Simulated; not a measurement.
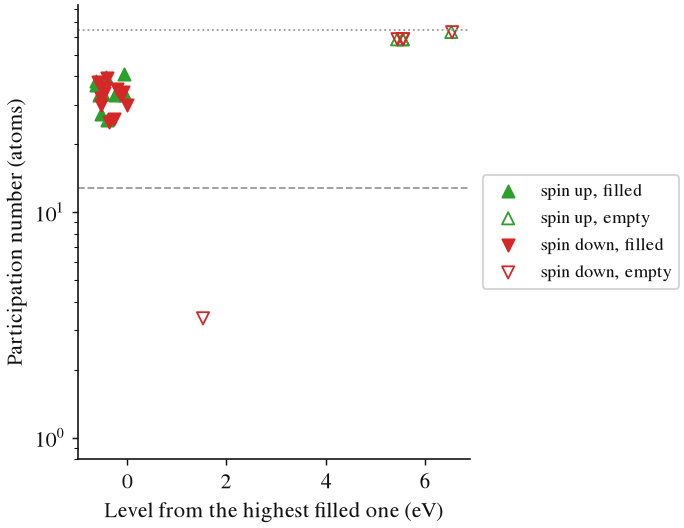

Levels near the gap of a 64-atom cell against the number of atoms over which each spreads (dotted: all atoms; dashed: a fifth of them). Host AlN with Be on a site of Al. System: Al₃₁BeN₃₂ (defect cell), 64 atoms in the cell. DFT, HSE06, PAW, plane waves, one k point, (0.25, 0.25, 0.25), Fermi-Dirac smearing of 0.01 eV.

1 of the 34 levels shown spreads over less than a fifth of the cell: 1.53 eV (spin down, empty, over about 3 atoms, mostly N). The lowest empty level lies 1.53 eV above the highest filled one. The cell's moment is 1.0 μB.

One k point in a finite cell, so levels carry errors of tenths of an eV.

Timing: a run of the HSE06 single point behind this (64 atoms in its input) needed 12 s of wall time on one NVIDIA GB200 GPU, with 8 threads of Arm Neoverse V2. The host was shared with other jobs. The program was a development build.
